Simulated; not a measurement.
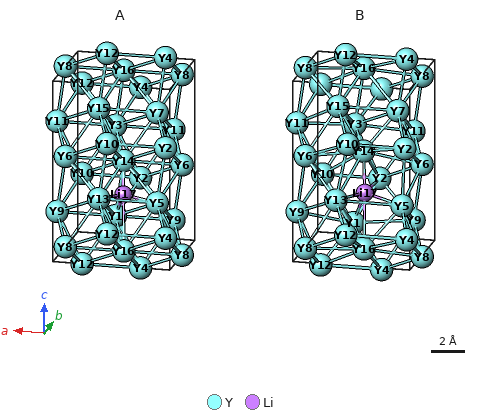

Two geometries of a defect cell of composition LiY$_{16}$, drawn at one scale. One is the start of a relaxation, the other its converged end. The picture is a ball-and-stick view of the cell of the calculation (origin shifted), seen from a free direction.

The calculation used an electronic-structure code, DFT LDA, scalar-relativistic, plane waves, PAW. Set-up: plane-wave cutoff 420 eV; k-point mesh 3 × 3 × 2; occupations fermi dirac; smearing width 0.15 eV; no spin polarisation; atoms relaxed in a fixed cell; force threshold 0.03 eV/Å; at most 60 steps.

### Which geometry has the lower energy?

Structure B is the relaxed one. It is an interstitial Li in hcp Y. The run was meant to prepare an end point of a later path (interstitial hop) calculation, from a guessed geometry; whether the relaxed structure still is that end point isn't judged here. Over 5 geometry steps the energy falls by 2.249 eV per cell of the calculation. Largest force component: 3.2 eV/Å at the start, 0.028 eV/Å at the end. The largest moves, 0.58 Å, are those of Y1 and Y14. Y14 goes along [0 1 3]. Largest moves by element: Y 0.58 Å, Li 0.36 Å. The cell stays as it was. Among the contacts that change: Y1–Y14 3.558 → 4.613 Å, Y5–Y14 3.558 → 4.350 Å, Y1–Y5 3.650 → 4.340 Å, Y13–Y14 3.558 → 4.206 Å. Among the angles between lasting bonds that change: Y1–Li17–Y14 109.6° → 126.0°, Y14–Li17–Y16 178.7° → 165.6°, Y5–Li17–Y13 109.3° → 97.7°.

Limits of the set-up: the periodic images lie only 6.3 Å apart, so the values are limited by the cell's size.

The LDA relaxation behind this (17 atoms in its input) took 44 s of wall time on 4 threads of Intel Xeon Platinum 8488C (Sapphire Rapids), with a peak memory of 1.5 GiB. Command: `dft run input.yaml --threads 4 --pin off --max-ram 10240MiB --backend cpu --events-out ev --progress --plain --runs-dir out`. The host was shared, so the time is rough. The program was a development build.
